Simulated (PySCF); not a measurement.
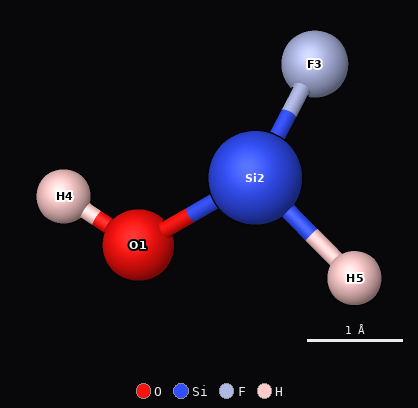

Fig. 1: The structure as given in the input (ball-and-stick view, seen at a tilt; atoms are numbered from 1 in the order of the input). Bond lengths as drawn: F–Si 1.60 Å, H–O 0.96 Å, H–Si 1.49 Å and O–Si 1.64 Å.

## Single-point calculation, with input and output: SiH2OF (charge +1)

SiH2OF, charge +1, computed with RPA (PBE)/STO-3G, RKS (PySCF 2.14.0).

The geometry is that of the parent species in another charge or spin state. The geometry comes from this level: PBE0-D4/def2-TZVP.

The input (job.py)
```python
from pyscf import gto, dft
from pyscf.gw.rpa import RPA

system = gto.Mole()
system.atom = '''
O     -0.615200    -0.884600    -0.276300
Si     0.283900     0.245700     0.493100
F      0.207000     1.646500    -0.283100
H     -1.564500    -0.765100    -0.338000
H      1.688800    -0.242600     0.404400
'''
system.verbose = 3
system.charge = 1
system.max_memory = 1860
system.basis = 'sto-3g'
system.build()

mf = dft.RKS(system)
mf.xc = 'pbe'
mf.grids.level = 5
mf.conv_tol = 1e-10
mf.kernel()
if not mf.converged:
    mf = mf.newton().run(mf.mo_coeff, mf.mo_occ)

rpa = RPA(mf, frozen=7)
rpa.kernel()
e_exx = mf.to_hf().energy_tot(mf.make_rdm1())
e_final = e_exx + rpa.e_corr
print('Final energy', e_final)
```

Run as:
```bash
OMP_NUM_THREADS=1 python job.py
```

Output
```
converged SCF energy = -459.335262431276
E(RPA) = -458.499887850365  E_corr = -0.279239975967912  E_hf = -458.220647874397
Final energy -458.6438671889879
```

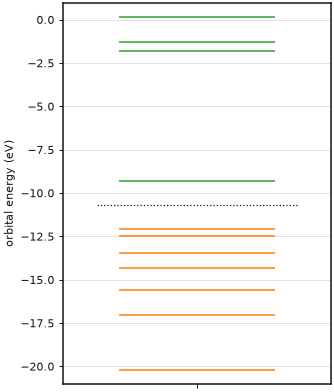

Fig. 2: Orbital energies near the frontier (SCF reference); the dotted line parts filled from empty levels, and levels within 0.02 eV of each other stand side by side. Highest filled −12.05 eV, lowest empty −9.33 eV, 2.72 eV apart.

Key numbers

```tsv
quantity	value
outcome	converged
total energy	−458.643867 hartree
SCF energy	−459.335262 hartree
correlation energy	−0.279240 hartree
basis functions	21
HOMO of the SCF reference	−12.05 eV
LUMO of the SCF reference	−9.33 eV
hardware	1 thread of Arm Neoverse V1, 24 GiB of memory available, shared host
wall time	4.2 s
peak memory	0.21 GiB
```

The record of the run, not the program, notes: dipole of an ion depends on the origin.
